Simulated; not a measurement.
## Electronic structure of CH$_{4}$OSi···HBr in real space

```yaml
atoms:
  - { symbol: Si, position_ang: [-0.7708, 0.7414, 0.1474] }
  - { symbol: Br, position_ang: [1.6689, -0.4999, -2.5259] }
  - { symbol: O, position_ang: [-0.4912, 1.1701, -1.2960] }
  - { symbol: H, position_ang: [0.5614, 0.4035, -1.9873] }
  - { symbol: H, position_ang: [-1.8112, 1.4525, 0.9272] }
  - { symbol: C, position_ang: [0.0860, -0.6126, 1.0391] }
  - { symbol: H, position_ang: [0.8315, -1.0770, 0.3913] }
  - { symbol: H, position_ang: [-0.6427, -1.3613, 1.3657] }
  - { symbol: H, position_ang: [0.5682, -0.2167, 1.9386] }
```

The product side of a reaction path; geometry: PBE0-D4/def2-TZVP; a saddle point, not a minimum.

Level of theory: RKS PBE0-D4/def2-TZVPP.

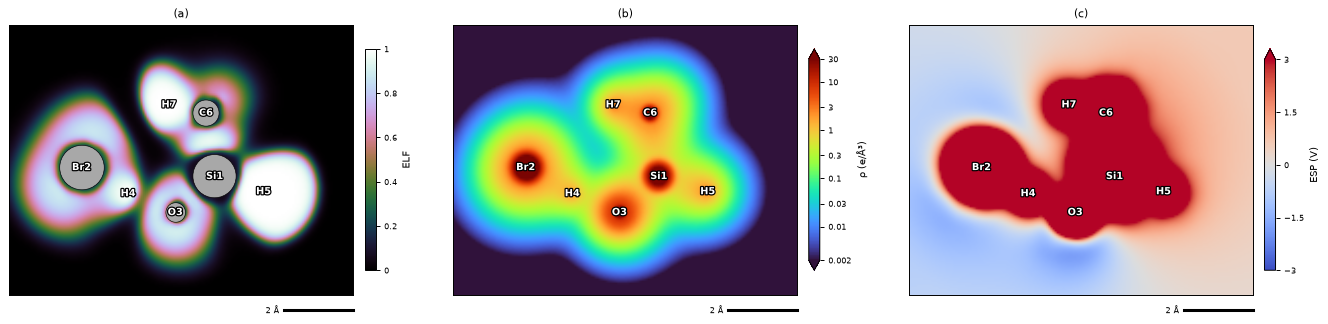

Figure 1. (a) ELF; (b) electron density; (c) molecular electrostatic potential on the plane of atoms H5, Si1 and C6. Grey discs cover the atomic cores in the ELF map.

### Read the bonding off the picture.

The section cuts through Si, Br, O, H and C sites.
O3···H4 (1.47 Å): the density falls to about 0.58 e/Å³ on the way; the ELF climbs to about 0.90 towards the hydrogen, as it does in any bond to H.
Si–O (1.53 Å): ρ at the midpoint is about 1.5 e/Å³; the ELF peaks at about 0.85 between the atoms; a short, strongly polar bond.
C–Si (1.83 Å): the density is about 1 e/Å³ at the midpoint; the ELF peaks at about 0.95 between the atoms: a shared electron pair.
C–H (1.09 Å): ρ is about 2 e/Å³ halfway; the ELF climbs to about 1 towards the hydrogen: a covalent bond by its length.
Si–H (1.48 Å): ρ at the midpoint is about 0.84 e/Å³; the ELF climbs to about 1 towards the hydrogen.
The ELF also peaks beside O3 and Br2, away from the bonds: lone-pair regions.
Outside the dense part of the complex the potential is most negative (−1.8 V) near O3.

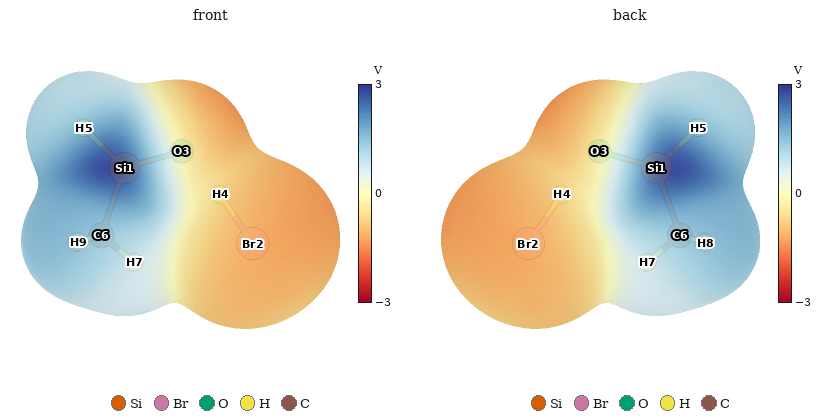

Figure 2. The molecular electrostatic potential painted on the density surface at 0.001 e/bohr³, seen from the front and from behind; red is negative and blue positive.

### Where is the surface potential most negative and most positive?

The most negative region (about −1.4 V) lies over Br2 and O3, the most positive (about +2.7 V) over Si1.

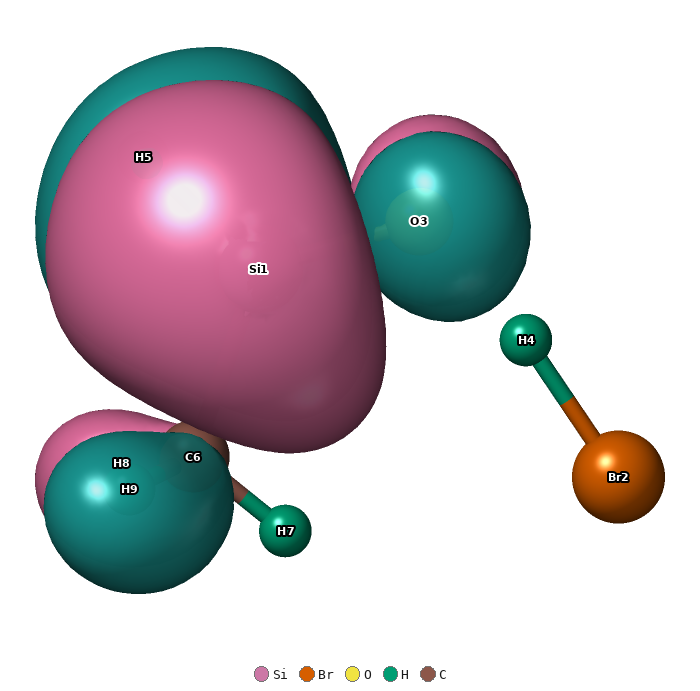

Figure 3. The LUMO at ±0.06 Å⁻³ᐟ² (teal and pink are the two phases), seen across its widest extent.

### Where does this orbital lie, and at what energy?

By Hirshfeld shares it lies mainly on Si1 (about 65 %), O3 (about 15 %), C6 (about 5 %) and H5 (about 5 %). Its energy is −2.37 eV.

Cost: a run of the PBE0-D4/def2-TZVPP calculation behind this (9 atoms in its input) took 2.7 s of wall time on 4 threads of Arm Neoverse V1. Command: `dft run in.yaml --threads 4 --pin off --events-out ev --progress --plain --max-ram 9574MiB`. The host was shared with other jobs. The program was a development build.
